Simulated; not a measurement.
**Two runs on C$_{2}$H$_{5}$BN**

System: C$_{2}$H$_{5}$BN, charge +1, SMILES [CH+]=NBC.
Method of run A: RKS wB97M-V/def2-TZVPP.

The geometry comes from this level: PBE0-D4/def2-TZVP. Text and figures count atoms from 1; the logs count them from 0 in places.

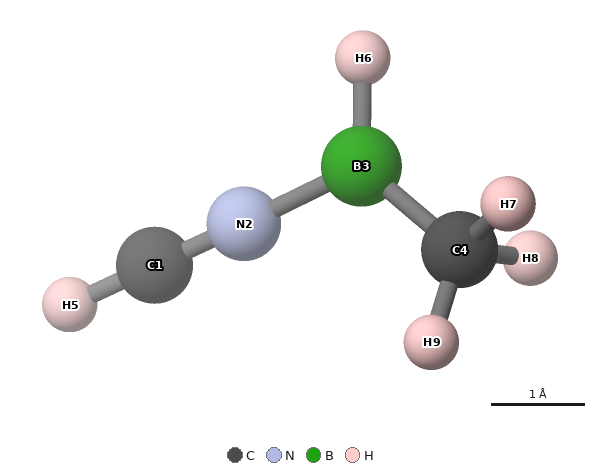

The structure (ball-and-stick view, seen at a tilt; atoms are numbered from 1 in the order of the input).

### Input file, run A
```yaml
crystal:
  periodic: [false, false, false]
  atoms:
    - {symbol: C, position_ang: [-1.681113, 0.264420, 1.545657]}
    - {symbol: N, position_ang: [-0.719783, 0.314535, 0.939723]}
    - {symbol: B, position_ang: [0.572042, 0.393801, 0.157770]}
    - {symbol: C, position_ang: [0.732934, -0.478333, -1.074887]}
    - {symbol: H, position_ang: [-2.593180, 0.217542, 2.121277]}
    - {symbol: H, position_ang: [1.310296, 1.201355, 0.614551]}
    - {symbol: H, position_ang: [1.769811, -0.804484, -1.193823]}
    - {symbol: H, position_ang: [0.565229, 0.205852, -1.928053]}
    - {symbol: H, position_ang: [0.043765, -1.314698, -1.182205]}
basis:
  gaussian: {orbitals: def2-TZVPP}
total_charge: 1
hamiltonian: {xc: {name: wB97M-V}}
```

Command:
```bash
dft run in.yaml --threads 2 --pin off --events-out ev --progress --plain --max-ram 4352MiB
```

Hardware: 2 threads of Intel Xeon @ 2.50GHz, 11 GiB of memory available, shared host.

### Output (run A)
```
Functional definition: wB97M-V
  parameter omega = 0.3/bohr
  parameter cx = 0.15
  parameter cx01 = 1.007
  parameter cx10 = 0.259
  parameter css00 = 0.443
  parameter css04 = -1.437
  parameter css10 = -4.535
  parameter css20 = -3.390
  parameter css43 = 4.278
  parameter cos00 = 1.000
  parameter cos10 = 1.358
  parameter cos20 = 2.924
  parameter cos21 = -8.812
  parameter cos60 = -1.390
  parameter cos61 = 9.142
  parameter b = 6.0
  parameter c = 0.01
  gx(w, u) = 1 - cx + cx01*u + cx10*w
  gss(w, u) = css00 + css04*u^4 + css10*w + css20*w^2 + css43*w^4*u^3
  gos(w, u) = cos00 + cos10*w + (cos20 + cos21*u)*w^2 + (cos60 + cos61*u)*w^6
  exchange = spin_sum(e_x_unif_sr(omega)*gx(b97_w, b97_u_x)) + cx*exact_x_sr(omega) + exact_x_lr(omega)
  correlation = spin_sum(e_c_pw_mod_same_spin*gss(b97_w, b97_u_same))
      + integral(e_c_pw_mod_opposite_spin*gos(b97_w_opposite, b97_u_opposite)) + vv10(b, c)
979 factors; their error is unknown
259 factors; integrals over basis functions are off by at most 1.1e-5 eV
mean field evaluation 1: about -4303.1991 eV, gradient 7.1e1 eV
mean field evaluation 2: about -4301.4868 eV, gradient 7.7e1 eV
mean field evaluation 4: about -4313.2628 eV, gradient 3.1e0 eV
mean field evaluation 8: about -4313.2917 eV, gradient 3.7e-2 eV
mean field evaluation 16: about -4313.2811 eV, gradient 4.6e-5 eV
mean field -4313.28107514 eV, -158.5101558646 hartree, gradient 4.6e-5 eV, S^2 0.000000; 0 other end points of the search recorded, 0 dependent functions left out
reference -4313.28112254 eV, -158.5101576063 hartree; 14, 14 occupied and 180, 180 virtual orbitals, 979 factors
Total energy: -4313.28112254 eV, -158.5101576063 hartree
```

For run B the input was changed thus:
```diff
-    - {symbol: C, position_ang: [-1.681113, 0.264420, 1.545657]}
-    - {symbol: N, position_ang: [-0.719783, 0.314535, 0.939723]}
-    - {symbol: B, position_ang: [0.572042, 0.393801, 0.157770]}
-    - {symbol: C, position_ang: [0.732934, -0.478333, -1.074887]}
-    - {symbol: H, position_ang: [-2.593180, 0.217542, 2.121277]}
-    - {symbol: H, position_ang: [1.310296, 1.201355, 0.614551]}
-    - {symbol: H, position_ang: [1.769811, -0.804484, -1.193823]}
-    - {symbol: H, position_ang: [0.565229, 0.205852, -1.928053]}
-    - {symbol: H, position_ang: [0.043765, -1.314698, -1.182205]}
+    - {symbol: C, position_ang: [-1.687052, 0.258586, 1.541407]}
+    - {symbol: N, position_ang: [-0.725438, 0.313390, 0.936339]}
+    - {symbol: B, position_ang: [0.568540, 0.396896, 0.158120]}
+    - {symbol: C, position_ang: [0.737844, -0.476139, -1.072782]}
+    - {symbol: H, position_ang: [-2.599683, 0.207580, 2.115785]}
+    - {symbol: H, position_ang: [1.302293, 1.207568, 0.616665]}
+    - {symbol: H, position_ang: [1.775612, -0.803229, -1.182712]}
+    - {symbol: H, position_ang: [0.578752, 0.207565, -1.927954]}
+    - {symbol: H, position_ang: [0.049131, -1.312217, -1.184868]}
```

Predict how the results change.

The energy is the same within 0.01 kcal/mol.

### Output (run B)
```
Functional definition: wB97M-V
  parameter omega = 0.3/bohr
  parameter cx = 0.15
  parameter cx01 = 1.007
  parameter cx10 = 0.259
  parameter css00 = 0.443
  parameter css04 = -1.437
  parameter css10 = -4.535
  parameter css20 = -3.390
  parameter css43 = 4.278
  parameter cos00 = 1.000
  parameter cos10 = 1.358
  parameter cos20 = 2.924
  parameter cos21 = -8.812
  parameter cos60 = -1.390
  parameter cos61 = 9.142
  parameter b = 6.0
  parameter c = 0.01
  gx(w, u) = 1 - cx + cx01*u + cx10*w
  gss(w, u) = css00 + css04*u^4 + css10*w + css20*w^2 + css43*w^4*u^3
  gos(w, u) = cos00 + cos10*w + (cos20 + cos21*u)*w^2 + (cos60 + cos61*u)*w^6
  exchange = spin_sum(e_x_unif_sr(omega)*gx(b97_w, b97_u_x)) + cx*exact_x_sr(omega) + exact_x_lr(omega)
  correlation = spin_sum(e_c_pw_mod_same_spin*gss(b97_w, b97_u_same))
      + integral(e_c_pw_mod_opposite_spin*gos(b97_w_opposite, b97_u_opposite)) + vv10(b, c)
979 factors; their error is unknown
259 factors; integrals over basis functions are off by at most 1.1e-5 eV
mean field evaluation 1: about -4303.2009 eV, gradient 7.1e1 eV
mean field evaluation 2: about -4301.4907 eV, gradient 7.7e1 eV
mean field evaluation 4: about -4313.2628 eV, gradient 3.1e0 eV
mean field evaluation 8: about -4313.2917 eV, gradient 3.7e-2 eV
mean field evaluation 16: about -4313.2811 eV, gradient 4.6e-5 eV
mean field -4313.28105529 eV, -158.5101551350 hartree, gradient 4.5e-5 eV, S^2 0.000000; 0 other end points of the search recorded, 0 dependent functions left out
reference -4313.28110269 eV, -158.5101568768 hartree; 14, 14 occupied and 180, 180 virtual orbitals, 979 factors
Total energy: -4313.28110269 eV, -158.5101568768 hartree
```

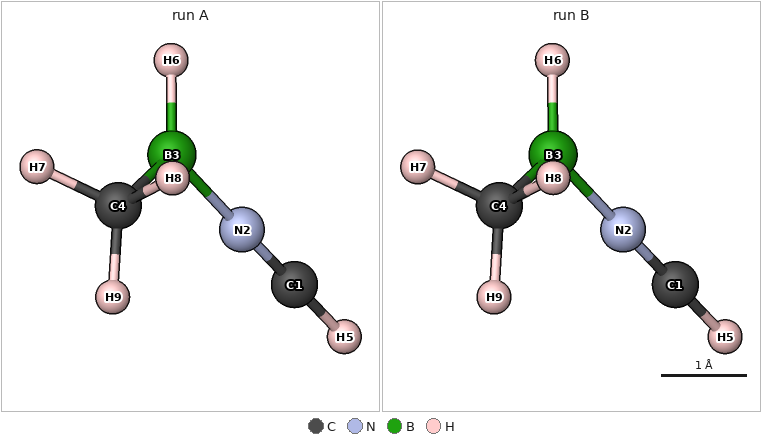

The two input geometries at one scale (ball-and-stick view, seen at an oblique angle). The largest move after the best rigid fit is that of H8, 0.008 Å. Largest moves by element: H 0.008 Å, B 0.003 Å, C 0.002 Å, N 0.002 Å.

### The two runs side by side

| quantity | run A | run B |
| --- | --- | --- |
| outcome | converged | converged |
| total energy (hartree) | −158.510158 | −158.510157 |
| basis functions | 194 | 194 |
| wall time (shared host) | 12 s | 8.5 s |
